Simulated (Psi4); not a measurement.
**AlH3 (SMILES [AlH3]) at TPSSh/def2-TZVPPD**

Aim: the vertical singlet–triplet gap of AlH3 at TPSSh/def2-TZVPPD, from 2 runs. 

Program for the calculation: Psi4 1.11.

## (1) The molecule

The species is AlH3 (4 atoms), meant as a singlet with charge 0. As SMILES, `[AlH3]`. The shape is that of a PBE0-D4/def2-TZVP optimisation.

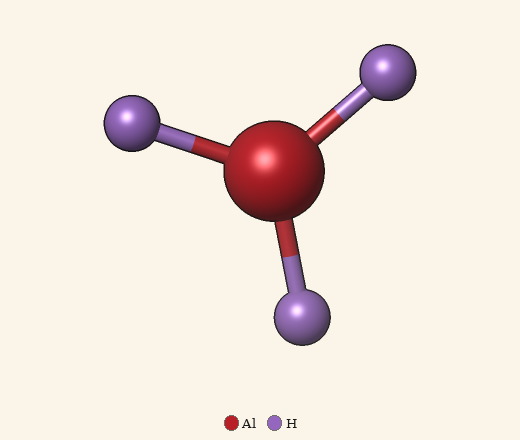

The structure, seen from a chosen angle (aluminium red, hydrogen purple).

## (2) The energy at TPSSh/def2-TZVPPD

The input, input.json:

```json
{
 "schema_name": "qcschema_input",
 "schema_version": 1,
 "molecule": {
  "schema_name": "qcschema_molecule",
  "schema_version": 2,
  "symbols": ["Al", "H", "H", "H"],
  "geometry": [0.02588925, -0.02796795, -0.0096376, 1.19657458, 1.26781726, 2.42565245, -2.53374479, -1.57225214, 0.19861022, 1.41616076, 0.21864131, -2.65298651],
  "molecular_charge": 0,
  "molecular_multiplicity": 1,
  "fix_symmetry": "c1"
 },
 "driver": "energy",
 "model": {
  "method": "tpssh",
  "basis": "def2-TZVPPD"
 },
 "keywords": {
  "puream": true,
  "e_convergence": 1e-09,
  "d_convergence": 1e-08,
  "scf_type": "pk",
  "dft_radial_points": 99,
  "dft_spherical_points": 590
 }
}
```

Command:

```console
$ psi4 --qcschema input.json -n 1 --memory 2200MB
```

stdout:

```text
[...]
  Running in c1 symmetry.
[...]
  Nuclear repulsion =   13.592190812029287
[...]
  Multiplicity = 1
[...]
  Nalpha       = 8
  Nbeta        = 8
[...]
    Number of basis functions: 99
[...]
   @RKS iter   1:  -244.19788681118249   -4.06158e-01   2.54201e-03 DIIS/ADIIS
[...]
   @RKS iter   7:  -244.22527004119542   -2.74525e-10   6.14360e-09 DIIS
[...]
    Orbital Energies [Eh]
    ---------------------
    Doubly Occupied:
       1A    -55.903594     2A     -4.078963     3A     -2.628720
       4A     -2.618080     5A     -2.618079     6A     -0.406562
       7A     -0.295481     8A     -0.295470
[...]
  @RKS Final Energy:  -244.22527004119542
   => Energetics <=
    Nuclear Repulsion Energy =             13.5921908120292869
    One-Electron Energy =                -365.7751370806348632
    Two-Electron Energy =                 125.8065986790992952
    DFT Exchange-Correlation Energy =     -17.8489224516890914
    Empirical Dispersion Energy =           0.0000000000000000
    VV10 Nonlocal Energy =                  0.0000000000000000
    Total Energy =                       -244.2252700411953583
[...]
 Multipole Moments:
 ------------------------------------------------------------------------------------
     Multipole            Electronic (a.u.)      Nuclear  (a.u.)        Total (a.u.)
 ------------------------------------------------------------------------------------
 L = 1.  Multiply by 2.5417464519 to convert [e a0] to [Debye]
 Dipole X            :         -0.0010482            0.0006119           -0.0004363
 Dipole Y            :          0.0014834           -0.0008742            0.0006092
 Dipole Z            :         -0.0001349            0.0000874           -0.0000475
 Magnitude           :                                                    0.0007509
[...]
```

The result, in JSON:

```text
{
 "driver": "energy",
 "model": {
  "method": "tpssh",
  "basis": "def2-TZVPPD"
 },
 "success": true,
 "return_result": -244.22527004119542,
 "properties": {
  "calcinfo_nbasis": 99,
  "calcinfo_nmo": 99,
  "calcinfo_nalpha": 8,
  "calcinfo_nbeta": 8,
  "calcinfo_natom": 4,
  "nuclear_repulsion_energy": 13.592190812029287,
  "return_energy": -244.22527004119542,
  "scf_one_electron_energy": -365.77513708063486,
  "scf_two_electron_energy": 125.8065986790993,
  "scf_xc_energy": -17.84892245168909,
  "scf_dipole_moment": [-0.00043632812121145725, 0.0006092397033910721, -4.747559349173314e-05],
  "scf_total_energy": -244.22527004119542,
  "scf_iterations": 7
 }
}
```

Wall time 29 s (1 thread of Intel Xeon Platinum 8259CL at 2.50GHz (Skylake/Cascade Lake), shared host); peak memory 1.1 GiB.

## (3) The triplet, same level

The input, run.py:

```python
import psi4

psi4.set_memory('2200 MB')
psi4.set_num_threads(1)
psi4.core.set_output_file('output.dat', False)

geom = psi4.geometry("""
0 3
Al
H 1 1.585784
H 1 1.585759 2 120.00306
H 1 1.585852 3 119.9976 2 179.94931
symmetry c1
no_reorient
no_com
""")

options = {'basis': 'def2-TZVPPD', 'reference': 'uks', 'puream': True, 'e_convergence': 1e-09, 'd_convergence': 1e-08, 'scf_type': 'pk', 'dft_radial_points': 99, 'dft_spherical_points': 590, 'maxiter': 100}
psi4.set_options(options)

e_tot, wfn = psi4.energy("TPSSH", return_wfn=True)
psi4.oeprop(wfn, "LOWDIN_CHARGES", "DIPOLE", "WIBERG_LOWDIN_INDICES", title="TPSSH")
print(f'TPSSH energy: {e_tot:.10f} Eh')
```

Command:

```console
$ python run.py
```

output.dat:

```text
[...]
  Running in c1 symmetry.
[...]
  Nuclear repulsion =   13.592190520681132
[...]
  Multiplicity = 3
[...]
  Nalpha       = 9
  Nbeta        = 7
[...]
    Number of basis functions: 99
[...]
   @UKS iter   1:  -244.01469569130197   -2.22967e-01   2.64996e-03 ADIIS/DIIS
[...]
   @UKS iter  17:  -244.04750421999162   -6.22435e-12   4.80888e-09 DIIS
[...]
   @S^2 Observed:                2.006084532E+00
[...]
    Orbital Energies [Eh]
    ---------------------
    Alpha Occupied:
       1A    -55.912268     2A     -4.089084     3A     -2.635501
       4A     -2.633899     5A     -2.628123     6A     -0.492142
       7A     -0.382222     8A     -0.329274     9A     -0.139398
    Alpha Virtual:
      10A     -0.029775    11A     -0.001554    12A      0.003443
      13A      0.016828    14A      0.041714    15A      0.050210
      16A      0.064218    17A      0.082327    18A      0.101742
      19A      0.129570    20A      0.133844    21A      0.154233
      22A      0.164770    23A      0.177465    24A      0.186882
      25A      0.205313    26A      0.238578    27A      0.248046
[...]
  @UKS Final Energy:  -244.04750421999162
   => Energetics <=
    Nuclear Repulsion Energy =             13.5921905206811324
    One-Electron Energy =                -365.3449827980895179
    Two-Electron Energy =                 125.4739811346418890
    DFT Exchange-Correlation Energy =     -17.7686930772251017
    Empirical Dispersion Energy =           0.0000000000000000
    VV10 Nonlocal Energy =                  0.0000000000000000
    Total Energy =                       -244.0475042199915947
[...]
 Multipole Moments:
 ------------------------------------------------------------------------------------
     Multipole            Electronic (a.u.)      Nuclear  (a.u.)        Total (a.u.)
 ------------------------------------------------------------------------------------
 L = 1.  Multiply by 2.5417464519 to convert [e a0] to [Debye]
 Dipole X            :         -0.0000364           -0.0010622           -0.0010985
 Dipole Y            :         -0.4280918           -0.0001152           -0.4282070
 Dipole Z            :         -0.2471495           -0.0000687           -0.2472181
 Magnitude           :                                                    0.4944484
[...]
```

Standard output:

```text
TPSSH energy: -244.0475042200 Eh
```

Run time: 82 s. Hardware: 1 thread of Intel Xeon Platinum 8259CL at 2.50GHz (Skylake/Cascade Lake), shared host; peak memory 1.1 GiB.

## (4) Results

Level: TPSSh/def2-TZVPPD.

| quantity | value |
| --- | --- |
| singlet: total energy | -244.22527 Eh |
| singlet: dipole moment | 0.00 D |
| singlet: HOMO energy | -8.04 eV |
| singlet: LUMO energy | -2.02 eV |
| singlet: HOMO–LUMO gap | 6.02 eV |
| triplet: total energy | -244.04750 Eh |
| triplet: dipole moment | 1.26 D |
| triplet: HOMO energy (highest over α and β) | -3.79 eV |
| triplet: ⟨S²⟩ | 2.006 |
| vertical energy of the triplet above the singlet | 4.837 eV |

What this shows: At this shape the triplet lies 4.84 eV (467 kJ/mol) above the singlet.
